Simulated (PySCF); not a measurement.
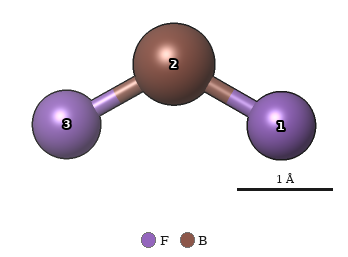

The input geometry (ball-and-stick view, seen on its broad side; atoms are numbered from 1 in the order of the input). Bond lengths as drawn: B–F 1.31 Å.

# Geometry relaxation, with input and output: BF$_{2}$

System: BF$_{2}$, multiplicity 2.
Method: PBE0/def2-TZVP, UKS (PySCF 2.14.0).

The geometry comes from this level: PBE0-D4/def2-TZVP symmetrised. Figures and captions count atoms from 1; the log counts them from 0 in places.

The input (job.py):
```python
from pyscf import gto, dft, symm
from pyscf.hessian import thermo
from pyscf.geomopt.geometric_solver import kernel as optimise

system = gto.M(
    atom='''
F      1.066029    -1.849462     0.369625
B      0.623606     0.578475     0.409857
F     -1.420881     1.520270    -0.602849
''',
    max_memory=1860,
    spin=1,
    verbose=3,
    unit='bohr',
    basis='def2-tzvp',
)

mf = dft.UKS(system)
mf.xc = 'pbe0'
mf.conv_tol = 1e-10
mf.grids.level = 4
converged, mol_eq = optimise(mf, maxsteps=80)
print('converged:', converged)
print(mol_eq.tostring())

mf.reset(mol_eq)
system = mol_eq
mf.kernel()
etot = mf.e_tot
print('E = %.10f Eh' % etot)
hess = mf.Hessian().kernel()
modes = thermo.harmonic_analysis(system, hess)
thermo.dump_normal_mode(system, modes)
symm.geom.TOLERANCE = 1e-3  # for the symmetry number
th = thermo.thermo(mf, modes['freq_au'], 298.15, 101325)
thermo.dump_thermo(system, th)
```

Hardware: 1 thread of Intel Xeon @ 2.50GHz (Skylake/Cascade Lake), 16 GiB of memory available, shared host.

Run as:
```bash
OMP_NUM_THREADS=1 python job.py
```

Log:
```
#|     Arguments passed to driver run_optimizer():      |#
customengine              <pyscf.geomopt.geometric_solver.PySCFEngine object>
maxiter                   80
----------------------------------------------------------
Custom engine selected.
Bonds will be generated from interatomic distances less than 1.20 times sum of covalent radii
9 internal coordinates being used (instead of 9 Cartesians)
Internal coordinate system (atoms numbered from 1):
Distance 1-2
Distance 2-3
Angle 1-2-3
Translation-X 1-3
Translation-Y 1-3
Translation-Z 1-3
Rotation-A 1-3
Rotation-B 1-3
Rotation-C 1-3
<class 'geometric.internal.Distance'> : 2
<class 'geometric.internal.Angle'> : 1
<class 'geometric.internal.TranslationX'> : 1
<class 'geometric.internal.TranslationY'> : 1
<class 'geometric.internal.TranslationZ'> : 1
<class 'geometric.internal.RotationA'> : 1
<class 'geometric.internal.RotationB'> : 1
<class 'geometric.internal.RotationC'> : 1
> ===== Optimization Info: ====
> Job type: Energy minimization
> Maximum number of optimization cycles: 80
> Initial / maximum trust radius (Angstrom): 0.100 / 0.300
> Convergence Criteria:
> Will converge when all 5 criteria are reached:
>  |Delta-E| < 1.00e-06
>  RMS-Grad  < 3.00e-04
>  Max-Grad  < 4.50e-04
>  RMS-Disp  < 1.20e-03
>  Max-Disp  < 1.80e-03
> === End Optimization Info ===

Geometry optimization cycle 1
Cartesian coordinates (Angstrom)
 Atom        New coordinates             dX        dY        dZ
   F   0.564118  -0.978693   0.195597    0.000000  0.000000  0.000000
   B   0.329998   0.306116   0.216887    0.000000  0.000000  0.000000
   F  -0.751898   0.804492  -0.319014    0.000000  0.000000  0.000000

WARN: HOMO -0.177578829506146 >= LUMO -0.177578829506146

converged SCF energy = -224.445818987437  <S^2> = 0.75174376  2S+1 = 2.001743
--------------- UKS_Scanner gradients ---------------
         x                y                z
0 F    -0.0000087438     0.0000128724    -0.0000108691
1 B     0.0000130666    -0.0000112056     0.0000058100
2 F    -0.0000170413    -0.0000263479    -0.0000039794
----------------------------------------------
cycle 1: E = -224.445818987  dE = -224.446  norm(grad) = 4.11193e-05
Step    0 : Gradient = 2.374e-05/3.163e-05 (rms/max) Energy = -224.4458189874
Hessian Eigenvalues: 5.00000e-02 5.00000e-02 5.00000e-02 ... 2.50000e-01 6.55096e-01 6.55166e-01

Geometry optimization cycle 2
Cartesian coordinates (Angstrom)
 Atom        New coordinates             dX        dY        dZ
   F   0.563996  -0.978601   0.195761   -0.000123  0.000092  0.000164
   B   0.330157   0.306276   0.216985    0.000159  0.000160  0.000098
   F  -0.751530   0.805024  -0.318989    0.000368  0.000531  0.000025
converged SCF energy = -224.445818992287  <S^2> = 0.7517438  2S+1 = 2.001743
--------------- UKS_Scanner gradients ---------------
         x                y                z
0 F     0.0000057560    -0.0000026632    -0.0000046786
1 B    -0.0000007997    -0.0000100443    -0.0000016613
2 F    -0.0000180240    -0.0000119371    -0.0000027570
----------------------------------------------
cycle 2: E = -224.445818992  dE = -4.85019e-09  norm(grad) = 2.53251e-05
Step    1 : Displace = 4.941e-05/5.316e-05 (rms/max) Trust = 1.000e-01 (=) Grad = 1.462e-05/2.179e-05 (rms/max) E (change) = -224.4458189923 (-4.850e-09) Quality = 0.270
Hessian Eigenvalues: 5.00000e-02 5.00000e-02 5.00000e-02 ... 2.50000e-01 6.55096e-01 6.55166e-01
Converged! =D

converged: True
F           0.56399565       -0.97860084        0.19576128
B           0.33015691        0.30627582        0.21698516
F          -0.75153025        0.80502354       -0.31898930

WARN: HOMO -0.177569254257929 >= LUMO -0.177569254257929

converged SCF energy = -224.445818992288  <S^2> = 0.75174378  2S+1 = 2.001743
E = -224.4458189923 Eh
Mode                                 0                   1                   2
Irrep
Freq [cm^-1]                      523.2873           1175.4346           1446.5275
Reduced mass [au]                  16.0687             13.4991             12.2500
Force const [Dyne/A]                2.5925             10.9888             15.1022
Char temp [K]                     752.8939           1691.1886           2081.2310
Normal mode                   x     y     z       x     y     z       x     y     z
       0   F                -0.11  0.08 -0.05   -0.01  0.11  0.01   -0.02  0.08  0.00
       1   B                 0.10  0.09  0.06   -0.15 -0.14 -0.10    0.15 -0.20  0.06
       2   F                 0.05 -0.13  0.01    0.09 -0.03  0.05   -0.07  0.03 -0.03
temperature 298.1500 [K]
pressure 101325.00 [Pa]
Rotational constants [GHz] 145.81694 10.27687 9.60027
Symmetry number 2
Zero-point energy (ZPE) 0.00717 [Eh]   18812.769 [J/mol]
                           tot       elec      trans        rot        vib
Entropy [J/mol/K]       246.368      5.763    157.234     80.598      2.774
Cv [J/mol/K]             31.262      0.000     12.472     12.472      6.318
Cp [J/mol/K]             39.576      0.000     20.786     12.472      6.318
Internal energy [J/mol]                      3718.434   3718.434  19422.054
Internal energy [Eh]   -224.43559  -224.44582
Enthalpy [J/mol]                             6197.391   3718.434  19422.054
Enthalpy [Eh]          -224.43464
Gibbs free energy [J/mol]                  -40681.965 -20311.727  18595.111
Gibbs free energy [Eh] -224.46262
```

Trajectory as extended XYZ (Å, eV, eV/Å), 2 frames, from step=0 to step=1:
```
3
Properties=species:S:1:pos:R:3:forces:R:3 step=0 energy=-6107.48187
F     0.5641   -0.9787    0.1956    0.0004  -0.0007   0.0006
B     0.3300    0.3061    0.2169   -0.0007   0.0006  -0.0003
F    -0.7519    0.8045   -0.3190    0.0009   0.0014   0.0002
3
Properties=species:S:1:pos:R:3:forces:R:3 step=1 energy=-6107.48187
F     0.5640   -0.9786    0.1958   -0.0003   0.0001   0.0002
B     0.3302    0.3063    0.2170    0.0000   0.0005   0.0001
F    -0.7515    0.8050   -0.3190    0.0009   0.0006   0.0001
```

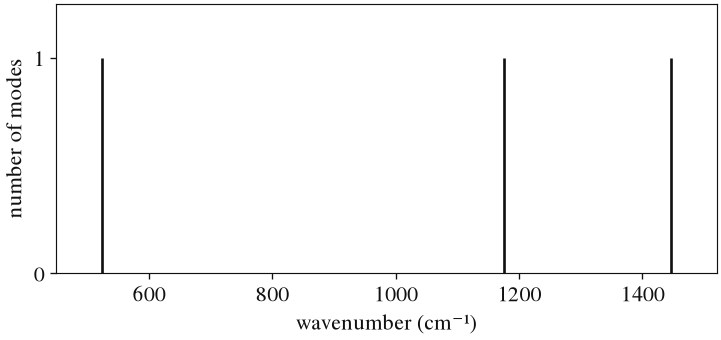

Harmonic vibrational wavenumbers from the force constants; neighbouring modes closer than 4 cm⁻¹ are counted in one stick. 3 modes from 523 to 1447 cm⁻¹, none imaginary.

Results in brief:

- outcome: converged
- total energy: −224.445819 hartree
- basis functions: 93
- ⟨S²⟩: 0.752
- zero-point energy: 0.007165 hartree
- dipole moment: 0.27 D
- wavenumbers, lowest and highest: 523 and 1447 cm⁻¹
- wall time: 2.9 min
- peak memory: 1.5 GiB
